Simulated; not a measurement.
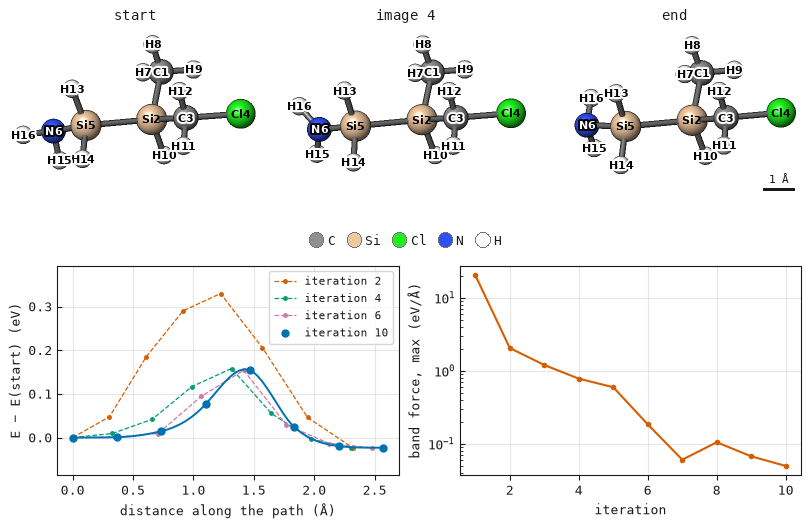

NEB run on C2H10ClNSi2. Images are numbered from 0 (start) to 7 (end). The plot follows the band through its iterations. A ball-and-stick model, seen from a free direction.

All numbers below come from RKS r2SCAN-D4/STO-3G. Set-up: 6 movable images; no climbing image; force threshold 0.05 eV/Å; iteration limit 27; starting path through a guess of the saddle point.

Question: Judge this run.

Answer: The run is converged, with reservations. The band converged in 10 iterations. The largest component of the band force went from 20 to 0.05 eV/Å. No image climbed, so unless symmetry puts the highest image on the saddle point, the true maximum along this path can be higher. The first iteration put the highest image at 2.529 eV. The highest point, image 4, lies 0.154 eV above the start and 0.177 eV above the end; the end is at −0.023 eV relative to the start.

Limits of the set-up: STO-3G is a minimal basis, so the numbers are rough.

Cost: 7.9 min on 1 thread of Intel(R) Xeon(R) Processor @ 2.70GHz, on a shared host, peak memory 0.16 GiB.
